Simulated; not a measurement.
# Dielectric response of CaF2 (110) films, part 3 of 7

How well do thin fluorite CaF2 (110) films screen a perpendicular field?

Plane-wave DFT, PBE, built-in PAW (the session's first sound run).

So far, distance between the outer atoms (Å): step 6 (response with the atoms held, 12 atoms, units 4) 5.92.

### Step 10. Relaxing the film, 15 atoms, units 5

This step: plane-wave DFT, PBE, built-in PAW.

System of this step: CaF2 (110), 5 units. The cell holds 15 atoms: 5 Ca and 10 F. Cell: a = 3.861 Å, b = 5.460 Å, c = 25.722 Å, α = 90.0°, β = 90.0°, γ = 90.0°. It derives from CaF2 (fluorite CaF2). Vacuum lies along c.

The next thickness, treated alike, so that differences show the interior and the faces cancel.

Contents of input.yaml:

```yaml
crystal:
  lattice:
    - [3.86080303, 0.0, 0.0]
    - [0.0, 5.46, 0.0]
    - [0.0, 0.0, 25.7216060506]
  atoms:
    - { symbol: Ca, position: [0.5, 0.5, 0.3499003904] }
    - { symbol: F, position: [0.0, 0.75, 0.3499003904] }
    - { symbol: F, position: [0.0, 0.25, 0.3499003904] }
    - { symbol: Ca, position: [0.0, 0.0, 0.4249501952] }
    - { symbol: F, position: [0.5, 0.25, 0.4249501952] }
    - { symbol: F, position: [0.5, 0.75, 0.4249501952] }
    - { symbol: Ca, position: [0.5, 0.5, 0.5] }
    - { symbol: F, position: [0.0, 0.75, 0.5] }
    - { symbol: F, position: [0.0, 0.25, 0.5] }
    - { symbol: Ca, position: [0.0, 0.0, 0.5750498048] }
    - { symbol: F, position: [0.5, 0.25, 0.5750498048] }
    - { symbol: F, position: [0.5, 0.75, 0.5750498048] }
    - { symbol: Ca, position: [0.5, 0.5, 0.6500996096] }
    - { symbol: F, position: [0.0, 0.75, 0.6500996096] }
    - { symbol: F, position: [0.0, 0.25, 0.6500996096] }
kpoints:
  mp_grid: { grid: [8, 6, 1] }
hamiltonian:
  xc: pbe
scf:
  occupations: { method: fixed }
  convergence: { dr2_threshold: 1.0e-09 }
efield:
  axis: 3
  dipole_correction: true
  ramp_position: 0.97
  ramp_width: 0.06
relax:
  f_tol: 0.003
  max_steps: 100
output:
  write_potential: true
  write_density: true
  volumetric_format: npy
```

Run with:

```sh
dft run input.yaml --threads 16 --pin off --max-ram 32768MiB --backend cpu --events-out ev --progress --plain --runs-dir out
```

Numbers of over 12 decimals in the logs are rounded to 6 here.

The log of the run:

```text
[...]
Crystal: 15 atoms, lattice volume = 542.211 Å³
Basis set: ecut = 420 eV, 10639 PW (Γ), exchange–correlation on 54×80×360 points (8 copies of the dense FFT grid, shifted against one another)
Bands: 75, of which v1, the nominal top of the filled ones, is band 60 counted from 1 (59 counted from 0)
Symmetry: 4 space group operations
k-points: 20 of 48
[...]
- { symbol: F, position: [0.0, 0.750975, 0.500000] }
    - { symbol: F, position: [0.0, 0.249025, 0.500000] }
    - { symbol: Ca, position: [0.0, 3.7596265810242157e-19, 0.579326] }
    - { symbol: F, position: [0.5, 0.249938, 0.575779] }
    - { symbol: F, position: [0.5, 0.750062, 0.575779] }
    - { symbol: Ca, position: [0.5, 0.5, 0.646219] }
    - { symbol: F, position: [0.0, 0.738843, 0.652972] }
    - { symbol: F, position: [0.0, 0.261157, 0.652972] }
[key lines of the parts left out:]
SCF converged after 6 iterations
Free energy (F): -17197.481998 eV
Fermi energy:    -2.713889 eV
Dipole field:    D = -0.000000 V/Å  (p = -0.000000 e·Å, saw-weighted, corrected)
Work function:   Φ+ = 6.6784 eV   Φ− = 6.6782 eV
```

Wall time 32 s (16 threads of Arm Neoverse V1, shared host); peak memory 3.2 GiB; 8.3 min of CPU time.

Relaxation path:

```csv
step,energy less that of the first step (eV),largest force component (eV/Å)
1,0.0000,1.2024
2,-0.1700,0.5804
3,-0.2962,0.1140
4,-0.3000,0.0572
5,-0.3009,0.0076
6,-0.3009,0.0011
```

The run keeps the 4 symmetry operations that it works with, so distortions that break them were not tested.

The atoms that moved most (Å):

```csv
atom,dx,dy,dz,length
Ca4,0.000,0.000,-0.110,0.110
Ca10,0.000,0.000,0.110,0.110
Ca13,0.000,0.000,-0.100,0.100
Ca1,0.000,0.000,0.100,0.100
F3,0.000,0.061,-0.074,0.096
F2,0.000,-0.061,-0.074,0.096
F15,0.000,0.061,0.074,0.096
F14,0.000,-0.061,0.074,0.096
```

The relaxed structure:

```cif
data_structure
_symmetry_space_group_name_H-M 'P 1'
_symmetry_Int_Tables_number 1
_cell_length_a 3.8608
_cell_length_b 5.4600
_cell_length_c 25.7216
_cell_angle_alpha 90.000
_cell_angle_beta 90.000
_cell_angle_gamma 90.000
_cell_volume 542.21
loop_
_atom_site_label
_atom_site_type_symbol
_atom_site_fract_x
_atom_site_fract_y
_atom_site_fract_z
_atom_site_occupancy
Ca1 Ca 0.50000 0.50000 0.35378 1
F2 F 0.00000 0.73884 0.34703 1
F3 F 0.00000 0.26116 0.34703 1
Ca4 Ca 0.00000 0.00000 0.42067 1
F5 F 0.50000 0.24994 0.42422 1
F6 F 0.50000 0.75006 0.42422 1
Ca7 Ca 0.50000 0.50000 0.50000 1
F8 F 0.00000 0.75098 0.50000 1
F9 F 0.00000 0.24902 0.50000 1
Ca10 Ca 0.00000 0.00000 0.57933 1
F11 F 0.50000 0.24994 0.57578 1
F12 F 0.50000 0.75006 0.57578 1
Ca13 Ca 0.50000 0.50000 0.64622 1
F14 F 0.00000 0.73884 0.65297 1
F15 F 0.00000 0.26116 0.65297 1
```

The relaxation took 6 steps and lowered the energy by 0.30 eV; the largest force on the free atoms ends at 0.0011 eV/Å.

The gap is 5.64 eV, with the valence edge 6.68 eV and the conduction edge 1.04 eV under the upper vacuum level.

### Step 11. Single point on the relaxed film, 15 atoms, units 5

The next thickness, treated alike, so that differences show the interior and the faces cancel.

Contents of input.yaml:

```yaml
crystal:
  lattice:
    - [3.86080303, 0.0, 0.0]
    - [0.0, 5.46, 0.0]
    - [0.0, 0.0, 25.7216060506]
  atoms:
    - { symbol: Ca, position: [0.5, 0.5, 0.3537813354] }
    - { symbol: F, position: [0.0, 0.7388425069, 0.3470276578] }
    - { symbol: F, position: [0.0, 0.2611574931, 0.3470276578] }
    - { symbol: Ca, position: [0.0, 0.0, 0.4206735262] }
    - { symbol: F, position: [0.5, 0.2499381234, 0.424220953] }
    - { symbol: F, position: [0.5, 0.7500618766, 0.424220953] }
    - { symbol: Ca, position: [0.5, 0.5, 0.4999999999] }
    - { symbol: F, position: [0.0, 0.7509754344, 0.5] }
    - { symbol: F, position: [0.0, 0.2490245656, 0.5] }
    - { symbol: Ca, position: [0.0, 0.0, 0.5793264738] }
    - { symbol: F, position: [0.5, 0.2499381235, 0.5757790472] }
    - { symbol: F, position: [0.5, 0.7500618765, 0.5757790472] }
    - { symbol: Ca, position: [0.5, 0.5, 0.6462186645] }
    - { symbol: F, position: [0.0, 0.7388425068, 0.6529723421] }
    - { symbol: F, position: [0.0, 0.2611574932, 0.6529723421] }
kpoints:
  mp_grid: { grid: [8, 6, 1] }
hamiltonian:
  xc: pbe
scf:
  occupations: { method: fixed }
  convergence: { dr2_threshold: 1.0e-09 }
efield:
  axis: 3
  dipole_correction: true
  ramp_position: 0.97
  ramp_width: 0.06
output:
  eigenvalues: true
  write_potential: true
  write_density: true
  volumetric_format: npy
  elf: true
```

The log of the run:

```text
[...]
Crystal: 15 atoms, lattice volume = 542.211 Å³
Basis set: ecut = 420 eV, 10639 PW (Γ)
Bands: 75, of which v1, the nominal top of the filled ones, is band 60 counted from 1 (59 counted from 0)
Symmetry: 4 space group operations
k-points: 20 of 48
[...]
k-point 1: bands = [... 56 lower, -3.4609, -3.3427, -2.8641, -2.8606, 3.0794, 3.1400, 4.1812, 4.7350, ... 11 higher]
  k-point 2: bands = [... 56 lower, -3.5490, -3.4345, -3.2195, -3.2159, 3.4683, 3.4958, 4.6083, 4.8328, ... 11 higher]
  k-point 19: bands = [... 56 lower, -3.5335, -3.4264, -3.3992, -3.3807, 5.0014, 5.0177, 5.0187, 5.1254, ... 11 higher]
[key lines of the parts left out:]
SCF converged after 8 iterations
Free energy (F): -17197.482789 eV
Fermi energy:    -2.713863 eV
Dipole field:    D = -0.000000 V/Å  (p = -0.000000 e·Å, saw-weighted, corrected)
Work function:   Φ+ = 6.6783 eV   Φ− = 6.6781 eV
```

Run time: 9.4 s. Hardware: 16 threads; peak memory 3.2 GiB.

The gap is 5.64 eV, with the valence edge 6.68 eV and the conduction edge 1.03 eV under the upper vacuum level.

### Step 12. Atoms held, 15 atoms, units 5, field 0.05 V/Å

Edit input.yaml of step 11 so:

```diff
@@ -27,3 +27,3 @@
   occupations: { method: fixed }
-  convergence: { dr2_threshold: 1.0e-09 }
+  convergence: { dr2_threshold: 1.0e-10 }
 efield:
@@ -33,4 +33,4 @@
   ramp_width: 0.06
+  amplitude: 0.05
 output:
-  eigenvalues: true
   write_potential: true
@@ -38,2 +38 @@
   volumetric_format: npy
-  elf: true
```

The log of the run:

```text
[...]
Crystal: 15 atoms, lattice volume = 542.211 Å³
Basis set: ecut = 420 eV, 10639 PW (Γ)
Bands: 75, of which v1, the nominal top of the filled ones, is band 60 counted from 1 (59 counted from 0)
Symmetry: 4 space group operations
k-points: 20 of 48
[...]
k-point 0: bands = [... 56 lower, -3.4012, -3.1855, -2.7994, -2.6297, 2.8092, 3.1243, 3.9261, 4.5516, ... 11 higher]
  k-point 1: bands = [... 56 lower, -3.4070, -3.3425, -2.9473, -2.7774, 2.9493, 3.2641, 4.0752, 4.7215, ... 11 higher]
  k-point 2: bands = [... 56 lower, -3.5111, -3.4035, -3.3019, -3.1332, 3.3234, 3.6358, 4.4921, 4.7305, ... 11 higher]
  k-point 19: bands = [... 56 lower, -3.5478, -3.4817, -3.3717, -3.3219, 4.8995, 4.9790, 5.1049, 5.1354, ... 11 higher]
[key lines of the parts left out:]
SCF converged after 12 iterations
Free energy (F): -17197.483624 eV
Fermi energy:    -2.629692 eV
Dipole field:    D = 0.011156 V/Å  (p = 0.033428 e·Å, saw-weighted, corrected)
```

Elapsed: 10 s, on 16 threads; peak memory 3.2 GiB.

The dipole is 0.0334 e·Å, and the gap on the mesh 5.439 eV.

### Step 13. Atoms held, 15 atoms, units 5, field -0.05 V/Å

Edit input.yaml of step 12 so:

```diff
@@ -33,3 +33,3 @@
   ramp_width: 0.06
-  amplitude: 0.05
+  amplitude: -0.05
 output:
```

The log of the run:

```text
[...]
Crystal: 15 atoms, lattice volume = 542.211 Å³
Basis set: ecut = 420 eV, 10639 PW (Γ)
Bands: 75, of which v1, the nominal top of the filled ones, is band 60 counted from 1 (59 counted from 0)
Symmetry: 4 space group operations
k-points: 20 of 48
[...]
k-point 0: bands = [... 56 lower, -3.4012, -3.1855, -2.7994, -2.6297, 2.8092, 3.1243, 3.9261, 4.5516, ... 11 higher]
  k-point 1: bands = [... 56 lower, -3.4070, -3.3425, -2.9473, -2.7774, 2.9493, 3.2641, 4.0752, 4.7215, ... 11 higher]
  k-point 2: bands = [... 56 lower, -3.5111, -3.4035, -3.3019, -3.1332, 3.3234, 3.6358, 4.4921, 4.7305, ... 11 higher]
  k-point 19: bands = [... 56 lower, -3.5478, -3.4817, -3.3717, -3.3219, 4.8995, 4.9790, 5.1049, 5.1354, ... 11 higher]
[key lines of the parts left out:]
SCF converged after 12 iterations
Free energy (F): -17197.483624 eV
Fermi energy:    -2.629693 eV
Dipole field:    D = -0.011156 V/Å  (p = -0.033428 e·Å, saw-weighted, corrected)
```

The job ended after 10 s (16 threads; peak memory 3.2 GiB; 2.6 min of CPU time).

The dipole is -0.0334 e·Å, and the gap on the mesh 5.439 eV.

### Step 14. Response with the atoms held, 15 atoms, units 5

This step: plane-wave DFT, PBE, built-in PAW; response to a field along the normal, atoms held.

Local field over the applied field, running mean. From the potentials at -0.05 and 0.05 V/Å; running mean over 1.93 Å, taken twice. The local field over applied field by z:

```csv
z (Å),local field over applied field
5,0.998
6,0.985
7,0.898
8,0.679
9,0.474
10,0.419
11,0.434
12,0.444
13,0.443
14,0.443
15,0.429
16,0.422
17,0.518
18,0.749
19,0.936
20,0.992
21,0.999
```

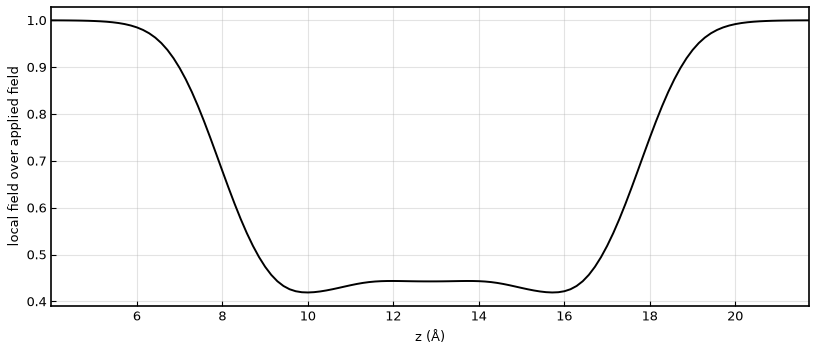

Local field over applied field against z.

The induced dipole is that of a conductor 5.74 Å thick.

### Step 15. Relaxation, 18 atoms, units 6

This step: plane-wave DFT, PBE, built-in PAW.

System of this step: CaF2 (110), 6 units. The cell holds 18 atoms: 6 Ca and 12 F. Cell: a = 3.861 Å, b = 5.460 Å, c = 27.652 Å, α = 90.0°, β = 90.0°, γ = 90.0°. It derives from CaF2 (fluorite CaF2). Vacuum lies along c.

The next thickness, treated alike, so that differences show the interior and the faces cancel.

Contents of input.yaml:

```yaml
crystal:
  lattice:
    - [3.86080303, 0.0, 0.0]
    - [0.0, 5.46, 0.0]
    - [0.0, 0.0, 27.6520075632]
  atoms:
    - { symbol: Ca, position: [0.5, 0.5, 0.3254736561] }
    - { symbol: F, position: [0.0, 0.75, 0.3254736561] }
    - { symbol: F, position: [0.0, 0.25, 0.3254736561] }
    - { symbol: Ca, position: [0.0, 0.0, 0.3952841937] }
    - { symbol: F, position: [0.5, 0.25, 0.3952841937] }
    - { symbol: F, position: [0.5, 0.75, 0.3952841937] }
    - { symbol: Ca, position: [0.5, 0.5, 0.4650947312] }
    - { symbol: F, position: [0.0, 0.75, 0.4650947312] }
    - { symbol: F, position: [0.0, 0.25, 0.4650947312] }
    - { symbol: Ca, position: [0.0, 0.0, 0.5349052688] }
    - { symbol: F, position: [0.5, 0.25, 0.5349052688] }
    - { symbol: F, position: [0.5, 0.75, 0.5349052688] }
    - { symbol: Ca, position: [0.5, 0.5, 0.6047158063] }
    - { symbol: F, position: [0.0, 0.75, 0.6047158063] }
    - { symbol: F, position: [0.0, 0.25, 0.6047158063] }
    - { symbol: Ca, position: [0.0, 0.0, 0.6745263439] }
    - { symbol: F, position: [0.5, 0.25, 0.6745263439] }
    - { symbol: F, position: [0.5, 0.75, 0.6745263439] }
kpoints:
  mp_grid: { grid: [8, 6, 1] }
hamiltonian:
  xc: pbe
scf:
  occupations: { method: fixed }
  convergence: { dr2_threshold: 1.0e-09 }
efield:
  axis: 3
  dipole_correction: true
  ramp_position: 0.97
  ramp_width: 0.06
relax:
  f_tol: 0.003
  max_steps: 100
output:
  write_potential: true
  write_density: true
  volumetric_format: npy
```

The log of the run:

```text
[...]
Crystal: 18 atoms, lattice volume = 582.904 Å³
Basis set: ecut = 420 eV, 11391 PW (Γ), exchange–correlation on 54×80×384 points (8 copies of the dense FFT grid, shifted against one another)
Bands: 90, of which v1, the nominal top of the filled ones, is band 72 counted from 1 (71 counted from 0)
Symmetry: 4 space group operations
k-points: 20 of 48
[...]
- { symbol: F, position: [0.5, 0.250846, 0.536007] }
    - { symbol: F, position: [0.5, 0.749154, 0.536007] }
    - { symbol: Ca, position: [0.5, 0.5, 0.610100] }
    - { symbol: F, position: [0, 0.749894, 0.605786] }
    - { symbol: F, position: [0, 0.250106, 0.605786] }
    - { symbol: Ca, position: [0, 0, 0.671159] }
    - { symbol: F, position: [0.5, 0.238737, 0.677929] }
    - { symbol: F, position: [0.5, 0.761263, 0.677929] }
[key lines of the parts left out:]
SCF converged after 8 iterations
Free energy (F): -20637.312338 eV
Fermi energy:    -2.294401 eV
Dipole field:    D = 0.000000 V/Å  (p = 0.000000 e·Å, saw-weighted, corrected)
Work function:   Φ+ = 6.7391 eV   Φ− = 6.7393 eV
```

The job ended after 46 s (16 threads; peak memory 4 GiB; 12 min of CPU time).

Step by step:

```csv
step,energy less that of the first step (eV),largest force component (eV/Å)
1,0.0000,1.2026
2,-0.1799,0.5449
3,-0.3176,0.1487
4,-0.3251,0.0782
5,-0.3277,0.0705
6,-0.3284,0.0029
```

Forces are held to the 4 operations that the run works with; a distortion that breaks them can't arise in this run.

The atoms that moved most (Å):

```csv
atom,dx,dy,dz,length
Ca13,0.000,0.000,0.149,0.149
Ca4,0.000,0.000,-0.149,0.149
F2,0.000,-0.061,-0.094,0.112
F3,0.000,0.061,-0.094,0.112
F18,0.000,0.061,0.094,0.112
F17,0.000,-0.061,0.094,0.112
Ca1,0.000,0.000,0.093,0.093
Ca16,0.000,0.000,-0.093,0.093
```

The relaxation took 6 steps and lowered the energy by 0.33 eV; the largest force on the free atoms ends at 0.0029 eV/Å.

The gap is 5.71 eV, with the valence edge 6.74 eV and the conduction edge 1.03 eV under the upper vacuum level.

### Step 16. Single point on the relaxed film, 18 atoms, units 6

The next thickness, treated alike, so that differences show the interior and the faces cancel.

Contents of input.yaml:

```yaml
crystal:
  lattice:
    - [3.86080303, 0.0, 0.0]
    - [0.0, 5.46, 0.0]
    - [0.0, 0.0, 27.6520075632]
  atoms:
    - { symbol: Ca, position: [0.5, 0.5, 0.3288407613] }
    - { symbol: F, position: [0.0, 0.738736679, 0.3220710636] }
    - { symbol: F, position: [0.0, 0.261263321, 0.3220710636] }
    - { symbol: Ca, position: [0.0, 0.0, 0.3898999244] }
    - { symbol: F, position: [0.5, 0.249893829, 0.3942141774] }
    - { symbol: F, position: [0.5, 0.750106171, 0.3942141774] }
    - { symbol: Ca, position: [0.5, 0.5, 0.4662241984] }
    - { symbol: F, position: [0.0, 0.7508463684, 0.4639931127] }
    - { symbol: F, position: [0.0, 0.2491536316, 0.4639931127] }
    - { symbol: Ca, position: [0.0, 0.0, 0.5337758063] }
    - { symbol: F, position: [0.5, 0.250846359, 0.5360068863] }
    - { symbol: F, position: [0.5, 0.749153641, 0.5360068863] }
    - { symbol: Ca, position: [0.5, 0.5, 0.6101000793] }
    - { symbol: F, position: [0.0, 0.7498938372, 0.6057858208] }
    - { symbol: F, position: [0.0, 0.2501061628, 0.6057858208] }
    - { symbol: Ca, position: [0.0, 0.0, 0.6711592395] }
    - { symbol: F, position: [0.5, 0.2387366749, 0.6779289347] }
    - { symbol: F, position: [0.5, 0.7612633251, 0.6779289347] }
kpoints:
  mp_grid: { grid: [8, 6, 1] }
hamiltonian:
  xc: pbe
scf:
  occupations: { method: fixed }
  convergence: { dr2_threshold: 1.0e-09 }
efield:
  axis: 3
  dipole_correction: true
  ramp_position: 0.97
  ramp_width: 0.06
output:
  eigenvalues: true
  write_potential: true
  write_density: true
  volumetric_format: npy
```

The log of the run:

```text
[...]
Crystal: 18 atoms, lattice volume = 582.904 Å³
Basis set: ecut = 420 eV, 11391 PW (Γ)
Bands: 90, of which v1, the nominal top of the filled ones, is band 72 counted from 1 (71 counted from 0)
Symmetry: 4 space group operations
k-points: 20 of 48
[...]
k-point 1: bands = [... 68 lower, -3.0476, -3.0025, -2.4422, -2.4417, 3.5679, 3.6004, 4.6597, 5.0691, ... 14 higher]
  k-point 2: bands = [... 68 lower, -3.0527, -3.0524, -2.7968, -2.7952, 3.9533, 3.9671, 5.0940, 5.2975, ... 14 higher]
  k-point 19: bands = [... 68 lower, -3.0035, -3.0034, -2.9711, -2.9710, 5.4928, 5.4928, 5.5152, 5.5152, ... 14 higher]
[key lines of the parts left out:]
SCF converged after 9 iterations
Free energy (F): -20637.313315 eV
Fermi energy:    -2.294412 eV
Dipole field:    D = -0.000003 V/Å  (p = -0.000010 e·Å, saw-weighted, corrected)
Work function:   Φ+ = 6.7392 eV   Φ− = 6.7392 eV
```

The job ended after 12 s (16 threads; peak memory 4 GiB).

The gap is 5.72 eV, with the valence edge 6.74 eV and the conduction edge 1.02 eV under the upper vacuum level.

### Step 17. Atoms held, 18 atoms, units 6, field 0.05 V/Å

Edit input.yaml of step 16 so:

```diff
@@ -30,3 +30,3 @@
   occupations: { method: fixed }
-  convergence: { dr2_threshold: 1.0e-09 }
+  convergence: { dr2_threshold: 1.0e-10 }
 efield:
@@ -36,4 +36,4 @@
   ramp_width: 0.06
+  amplitude: 0.05
 output:
-  eigenvalues: true
   write_potential: true
```

The log of the run:

```text
[...]
Crystal: 18 atoms, lattice volume = 582.904 Å³
Basis set: ecut = 420 eV, 11391 PW (Γ)
Bands: 90, of which v1, the nominal top of the filled ones, is band 72 counted from 1 (71 counted from 0)
Symmetry: 4 space group operations
k-points: 20 of 48
[...]
k-point 0: bands = [... 68 lower, -2.9453, -2.8449, -2.4016, -2.1883, 3.2650, 3.6141, 4.3910, 4.8723, ... 14 higher]
  k-point 1: bands = [... 68 lower, -3.0006, -2.9534, -2.5486, -2.3353, 3.4051, 3.7571, 4.5437, 5.0516, ... 14 higher]
  k-point 2: bands = [... 68 lower, -3.0711, -2.9674, -2.9019, -2.6898, 3.7808, 4.1346, 4.9649, 5.1732, ... 14 higher]
  k-point 19: bands = [... 68 lower, -3.0642, -3.0471, -2.9289, -2.8728, 5.3529, 5.4530, 5.5134, 5.6314, ... 14 higher]
[key lines of the parts left out:]
SCF converged after 12 iterations
Free energy (F): -20637.314309 eV
Fermi energy:    -2.188341 eV
Dipole field:    D = 0.012350 V/Å  (p = 0.039784 e·Å, saw-weighted, corrected)
```

Elapsed: 14 s, on 16 threads; peak memory 3.9 GiB; 3.6 min of CPU time.

The dipole is 0.0398 e·Å, and the gap on the mesh 5.453 eV.

### Step 18. Single point, 18 atoms, units 6, field -0.05 V/Å

Edit input.yaml of step 17 so:

```diff
@@ -36,3 +36,3 @@
   ramp_width: 0.06
-  amplitude: 0.05
+  amplitude: -0.05
 output:
```

The log of the run:

```text
[...]
Crystal: 18 atoms, lattice volume = 582.904 Å³
Basis set: ecut = 420 eV, 11391 PW (Γ)
Bands: 90, of which v1, the nominal top of the filled ones, is band 72 counted from 1 (71 counted from 0)
Symmetry: 4 space group operations
k-points: 20 of 48
[...]
k-point 0: bands = [... 68 lower, -2.9454, -2.8449, -2.4015, -2.1884, 3.2654, 3.6138, 4.3897, 4.8720, ... 14 higher]
  k-point 1: bands = [... 68 lower, -3.0006, -2.9535, -2.5485, -2.3354, 3.4055, 3.7568, 4.5423, 5.0514, ... 14 higher]
  k-point 2: bands = [... 68 lower, -3.0711, -2.9675, -2.9018, -2.6899, 3.7812, 4.1344, 4.9635, 5.1734, ... 14 higher]
  k-point 19: bands = [... 68 lower, -3.0641, -3.0471, -2.9289, -2.8729, 5.3528, 5.4531, 5.5134, 5.6313, ... 14 higher]
[key lines of the parts left out:]
SCF converged after 12 iterations
Free energy (F): -20637.314310 eV
Fermi energy:    -2.188433 eV
Dipole field:    D = -0.012357 V/Å  (p = -0.039805 e·Å, saw-weighted, corrected)
```

The job ended after 14 s (16 threads; peak memory 3.9 GiB).

The dipole is -0.0398 e·Å, and the gap on the mesh 5.454 eV.

(Continued in part 4 of 7.)

[Logs are printed without paths, hosts, clocks, repeated set-up lines and the standing remarks that a program may print on its own settings, such as how far it seeks lower states.]

[Hosts, paths, dates, database ids (printed as entryN), source tags and the programs' standing remarks are cut or masked in the printed files.]

[Maps of the electrostatic potential energy from the program leave out the sawtooth potential of an applied field or a dipole correction, so their vacuum need not be flat; planar profiles and work functions include it.]
